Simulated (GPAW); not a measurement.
Property calculation of ZnHClO

ZnHClO, computed with BEEF-vdW/real-space grid, RKS, scalar-relativistic datasets (GPAW 26.7.0).

The geometry comes from this level: PBE0-D4/def2-TZVP.

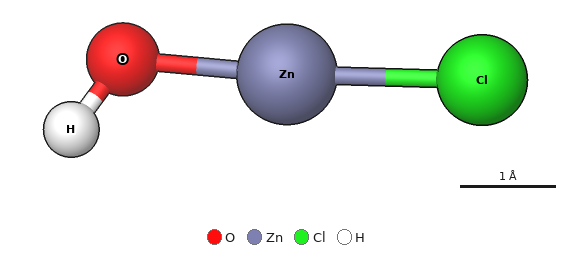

Fig. 1: The structure (ball-and-stick view, seen at a tilt). Sticks mark near contacts.

Input (calc.py):
```python
from ase import Atoms
from ase.dft.bee import BEEFEnsemble
from gpaw import GPAW

# Structure
mol = Atoms(['O', 'Zn', 'Cl', 'H'],
    positions=[[ -0.716000,   0.885400,  -0.620700],
               [  0.441300,  -0.155500,   0.214300],
               [  1.897200,  -1.276500,   1.196100],
               [ -1.567100,   0.486300,  -0.810000]])
mol.center(vacuum=4.5)

# DFT calculator
calculator = GPAW(mode='fd', h=0.18, xc='BEEF-vdW', maxiter=120, txt='run.txt')
mol.calc = calculator

energy = mol.get_potential_energy()
print(f'Energy = {energy:.5f} eV')
forces = mol.get_forces()
print('Forces (eV/Ang)')
for symbol, f in zip(mol.symbols, forces):
    print(f'{symbol:2} {f[0]:9.4f} {f[1]:9.4f} {f[2]:9.4f}')
homo, lumo = calculator.get_homo_lumo()
print(f'HOMO = {homo:.3f} eV')
print(f'LUMO = {lumo:.3f} eV')
print(f'Gap: {lumo - homo:.3f} eV')

ensemble = BEEFEnsemble(mol).get_ensemble_energies(2000)
spread = ensemble.std()
print(f'Ensemble spread = {spread:.3f} eV')
```

Hardware: 1 thread of Intel Xeon @ 2.50GHz (Skylake/Cascade Lake), 189 GiB of memory available, shared host.

Launched with:
```bash
python calc.py
```

What the program printed:
```
Energy = -136.85232 eV
Forces (eV/Ang)
O    -0.1385    0.4656   -0.2431
Zn    0.1368   -0.2450    0.1412
Cl    0.1843   -0.1551    0.1156
H    -0.1721   -0.1334   -0.0161
HOMO = -7.398 eV
LUMO = -2.765 eV
Gap: 4.633 eV
beefvdw ensemble started
beefvdw ensemble finished
Ensemble spread = 189.286 eV
```

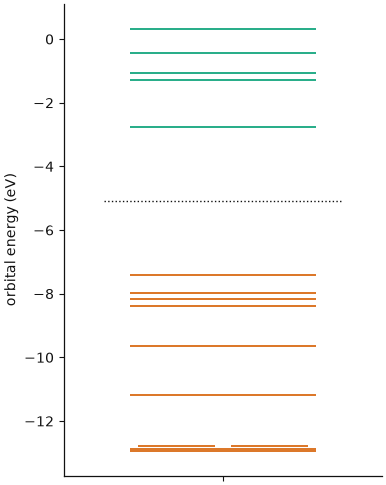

Fig. 2: Orbital energies near the frontier; the dotted line parts filled from empty levels, and levels within 0.02 eV of each other stand side by side. Highest filled −7.40 eV, lowest empty −2.76 eV, 4.64 eV apart.

Key numbers:

```json
{"quantity": "outcome", "value": "converged"}
{"quantity": "energy relative to the program's reference atoms", "value": "−136.8523 eV"}
{"quantity": "largest force", "value": "0.543 eV/Å"}
{"quantity": "HOMO", "value": "−7.40 eV"}
{"quantity": "LUMO", "value": "−2.76 eV"}
{"quantity": "dipole moment", "value": "1.58 D"}
{"quantity": "wall time", "value": "9.1 min"}
{"quantity": "peak memory", "value": "2.4 GiB"}
```
